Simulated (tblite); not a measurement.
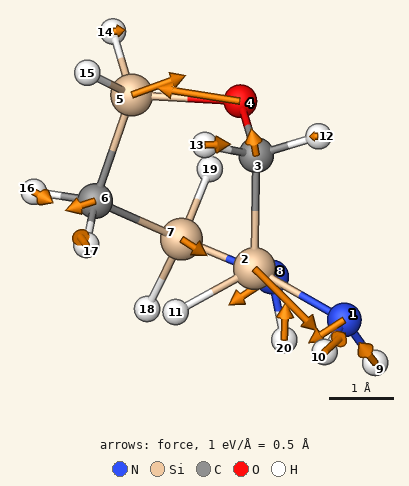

Starting geometry of C₂H₁₂N₂OSi₃ with the computed forces as orange arrows. A ball-and-stick model, seen from a free direction.

The calculation used GFN2-xTB geometry optimisation, gas phase in tblite. 

**What follows when this structure is relaxed?**

It isn't relaxed: the largest force vector, on Si2, is 2.83 eV/Å. The final displacements follow the starting forces only in part (cosine between the two patterns 0.33). After 80 geometry steps the energy has fallen by 26.2 kcal/mol. The atom that moves furthest after the best rigid fit is H10 (0.95 Å). By element the largest moves are H 0.95 Å, O 0.49 Å, N 0.41 Å, C 0.30 Å, Si 0.17 Å. Among the contacts that change: O4–Si5 1.731 → 1.610 Å, N1–Si2 1.802 → 1.726 Å, Si7–N8 1.797 → 1.738 Å, Si2–C3 1.854 → 1.912 Å. Bond angles that change, for instance: C3–O4–Si5 110.4° → 132.1°, Si2–N8–Si7 111.8° → 129.8°, O4–Si5–H14 111.3° → 98.0°. Among other motions, torsion angles change about N1–Si2 by about 45°, C3–O4 by about 30°. The run took 0.85 s on 1 thread of Arm Neoverse V1, with other jobs on the host.
